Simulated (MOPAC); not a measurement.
# GeCNF2 (SMILES N#[C][Ge]([F])[F]) at PM6-DH+ (COSMO ε = 20, solvent radius 3 angstrom)

What is the vertical doublet–quartet gap of GeCNF2 at PM6-DH+ (COSMO ε = 20, solvent radius 3 angstrom)? 

The calculation is run with MOPAC 23.2.5.

3 further runs of the same task are left out: 1 that didn't finish, 2 set aside as unsound or not needed.

## Step 1: The structure to begin with

The species is GeCNF2 (5 atoms), meant as a doublet with charge 0. As SMILES, `N#[C][Ge]([F])[F]`. Geometry: a GFN2-xTB relaxation, a rough one for these elements and not checked as a minimum.

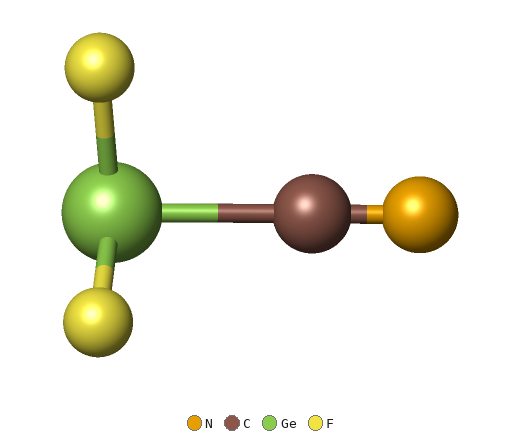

The structure, seen from a chosen angle (nitrogen amber, carbon brown, germanium green, fluorine yellow).

## Step 2: Energy and gradient at PM6-DH+ (COSMO ε = 20, solvent radius 3 angstrom)

Contents of mol.xyz:

```xyz
5

N      1.090340    -1.247470     1.591040
C      0.686950    -0.735490     0.659640
Ge    -0.043740     0.198150    -1.080630
F     -1.787820    -0.092470    -0.734400
F      0.054270     1.877280    -0.435650
```

Contents of mopac_ase.py:

```python
from ase.calculators.mopac import MOPAC
from ase.io import read

mol = read("mol.xyz")
calc = MOPAC(label="job", method="PM6-DH+", task="1SCF GRADIENTS MULLIK EPS=20 PRECISE RSOLV=3.0 AUX(PRECISION=6) THREADS=1 UHF DOUBLET", charge=0)
mol.calc = calc
energy = mol.get_potential_energy()
print(f"heat of formation: {energy:.6f} eV")
print("forces (eV/A):")
for sym, f in zip(mol.get_chemical_symbols(), mol.get_forces()):
    print(f"{sym:2s} {f[0]:10.5f} {f[1]:10.5f} {f[2]:10.5f}")
print("dipole (e A):", mol.get_dipole_moment().round(4))
print("heat of formation (kcal/mol): %.4f" % (calc.get_final_heat_of_formation() / 0.0433641153))
```

Launch:

```bash
$ export ASE_MOPAC_COMMAND="mopac PREFIX.mop > /dev/null 2>&1"
$ python mopac_ase.py
```

The log of the run:

```text
heat of formation: -3.463974 eV
forces (eV/A):
N     0.54243   -0.70600    1.39590
C    -1.19873    1.63325   -3.63593
Ge   -0.52475   -0.01832    3.45824
F     1.20752    0.20209   -0.50695
F    -0.02647   -1.11102   -0.71126
dipole (e A): [ 0.4051 -0.1574 -1.5057]
heat of formation (kcal/mol): -79.8811
```

The calculator wrote job.mop:

```
PM6-DH+ 1SCF GRADIENTS MULLIK EPS=20 PRECISE RSOLV=3.0 AUX(PRECISION=6) THREADS=1 UHF DOUBLET DISP RELSCF=0.0001 
Title: ASE calculation

 N  1.09034 1 -1.24747 1 1.59104 1
 C  0.68695 1 -0.73549 1 0.65964 1
 Ge -0.04374 1 0.19815 1 -1.08063 1
 F  -1.78782 1 -0.09247 1 -0.7344 1
 F  0.05427 1 1.87728 1 -0.43565 1
```

It took 0.87 s on 1 thread of AMD EPYC 7R43 (Zen 3), shared host.

## Step 3: The quartet, same level

mol.xyz is that of step 2.

Contents of calc.py:

```python
from ase.calculators.mopac import MOPAC
from ase.io import read

atoms = read("mol.xyz")
mopac = MOPAC(label="job", method="PM6-DH+", task="1SCF GRADIENTS EPS=20 MULLIK RSOLV=3.0 PRECISE AUX(PRECISION=6) THREADS=1 UHF QUARTET", charge=0)
atoms.calc = mopac
epot = atoms.get_potential_energy()
print("E =", round(epot, 6), "eV")
print("forces (eV/A):")
for sym, f in zip(atoms.get_chemical_symbols(), atoms.get_forces()):
    print(f"{sym:2s} {f[0]:10.5f} {f[1]:10.5f} {f[2]:10.5f}")
print("dipole (e A):", atoms.get_dipole_moment().round(4))
```

Launch:

```bash
$ export ASE_MOPAC_COMMAND="mopac PREFIX.mop > /dev/null 2>&1"
$ python calc.py
```

The log of the run:

```text
E = 1.766465 eV
forces (eV/A):
N     2.36846   -2.86631    4.34171
C    -3.35766    4.09844   -6.46758
Ge   -0.48117   -0.05027    3.31933
F     1.40947    0.12750   -0.48538
F     0.06089   -1.30936   -0.70808
dipole (e A): [ 0.3785 -0.163  -1.2542]
```

The calculator wrote job.mop:

```
PM6-DH+ 1SCF GRADIENTS EPS=20 MULLIK RSOLV=3.0 PRECISE AUX(PRECISION=6) THREADS=1 UHF QUARTET DISP RELSCF=0.0001 
Title: ASE calculation

 N  1.09034 1 -1.24747 1 1.59104 1
 C  0.68695 1 -0.73549 1 0.65964 1
 Ge -0.04374 1 0.19815 1 -1.08063 1
 F  -1.78782 1 -0.09247 1 -0.7344 1
 F  0.05427 1 1.87728 1 -0.43565 1
```

It took 1.6 s on 1 thread of AMD EPYC 7R43 (Zen 3), shared host.

## Step 4: What came out

At PM6-DH+ (COSMO ε = 20, solvent radius 3 angstrom):

| quantity | value |
| --- | --- |
| doublet: total energy | -48.67180 Eh |
| doublet: dipole moment | 7.53 D |
| doublet: HOMO energy (over α and β) | -9.74 eV |
| doublet: dispersion energy | -0.73 kJ/mol |
| doublet: heat of formation at this unrelaxed shape | -79.9 kcal/mol |
| doublet: ⟨S²⟩ | 0.755 |
| doublet: largest force on an atom | 4.162 eV/Å |
| quartet: total energy | -48.47959 Eh |
| quartet: dipole moment | 6.34 D |
| quartet: HOMO energy (over α and β) | -7.17 eV |
| quartet: dispersion energy | -0.73 kJ/mol |
| quartet: heat of formation at this unrelaxed shape | 40.7 kcal/mol |
| quartet: ⟨S²⟩ | 3.768 |
| quartet: largest force on an atom | 8.361 eV/Å |
| vertical energy of the quartet above the doublet | 5.230 eV |

In words: At this shape the quartet lies 5.23 eV (121 kcal/mol) above the doublet. The largest force (doublet) is 4.16 eV/Å: the shape isn't a stationary point for this species at this level.
